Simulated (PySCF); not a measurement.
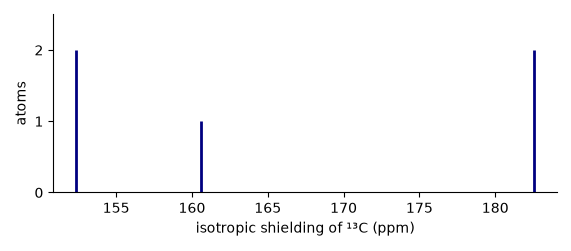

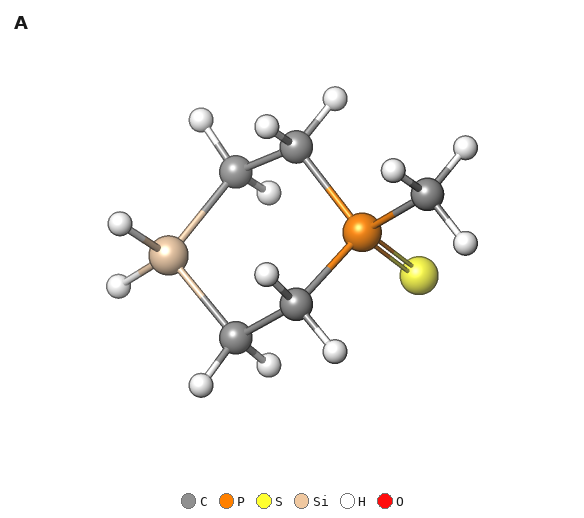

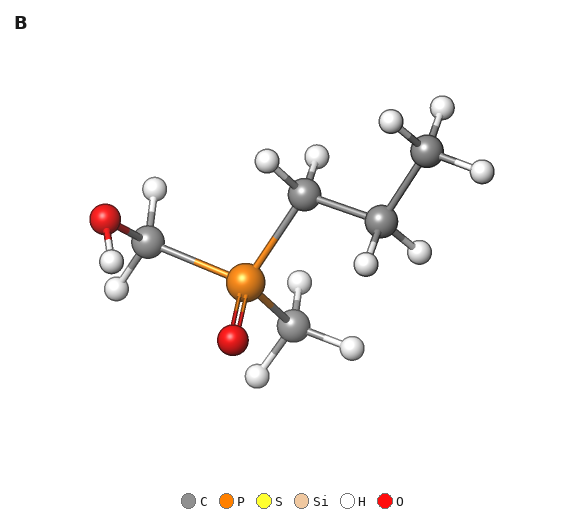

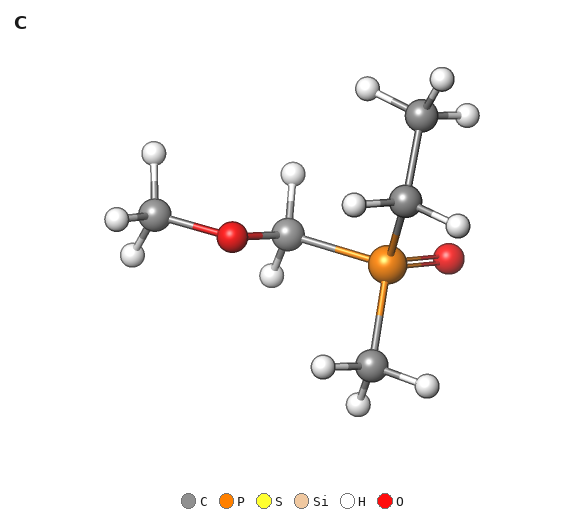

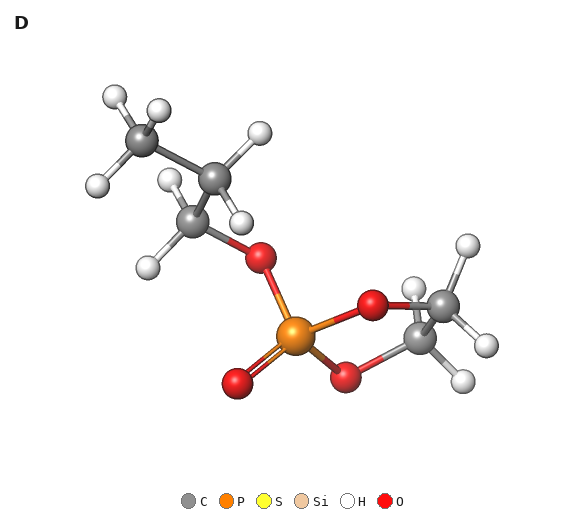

The sticks are computed shieldings of one of the molecules, for one fixed geometry (GFN2-xTB) with near-equal lines merged to their mean. Low shielding means a high chemical shift. Method: GIAO PBE0/pcSseg-1 NMR shielding, non-relativistic, gas phase (PySCF 2.14.0).

Match the spectrum to a structure.

Answer. A, `CP1(=S)CC[SiH2]CC1`. Its 5 C atoms give lines at 152.4 (2 atoms), 160.6, 182.6 (2 atoms) ppm.

The geometry is semi-empirical. Around P, Si such bond lengths and angles can be off by a tenth of an ångström or more and by several degrees, and values that hang on the shape move with them.

Run times: 4 timed runs behind this (PBE0/pcSseg-1 NMR shielding; inputs of 21 atoms) took 99 s to 2.2 min of wall time each, on one thread (processor not recorded).
